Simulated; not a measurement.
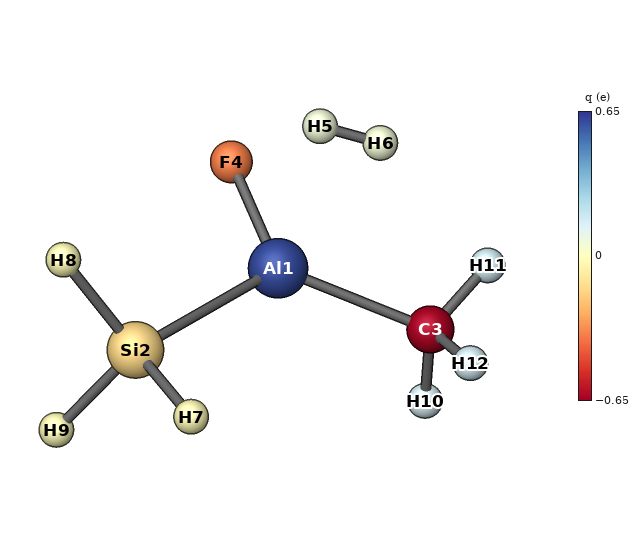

Atoms are coloured by their Mulliken charges. The geometry was computed by an optimisation with PBE0-D4/def2-TZVP. Level of theory: RKS PBE0-D4/def2-TZVP.

Which atom carries the highest charge (most positive or least negative)?

Answer. Al1 (0.60 e).

And the lowest?

Answer. C3 (−0.63 e).

List the Mulliken charges.

```json
{"atom": "Al1", "value (e)": "0.60"}
{"atom": "Si2", "value (e)": "−0.14"}
{"atom": "C3", "value (e)": "−0.63"}
{"atom": "F4", "value (e)": "−0.35"}
{"atom": "H5", "value (e)": "0.06"}
{"atom": "H6", "value (e)": "0.05"}
{"atom": "H7", "value (e)": "−0.02"}
{"atom": "H8", "value (e)": "−0.01"}
{"atom": "H9", "value (e)": "−0.01"}
{"atom": "H10", "value (e)": "0.15"}
{"atom": "H11", "value (e)": "0.15"}
{"atom": "H12", "value (e)": "0.15"}
```

Mulliken values depend strongly on the basis set and can even reverse the polarity of a bond.

Cost: the PBE0-D4/def2-TZVP run behind this (12 atoms in its input) needed 64 s of wall time on 4 threads of Arm Neoverse V1. Launch command: `dft run in.yaml --threads 4 --pin off --events-out ev --progress --plain --max-ram 9574MiB`. The host was shared with other jobs. The program was a development build.
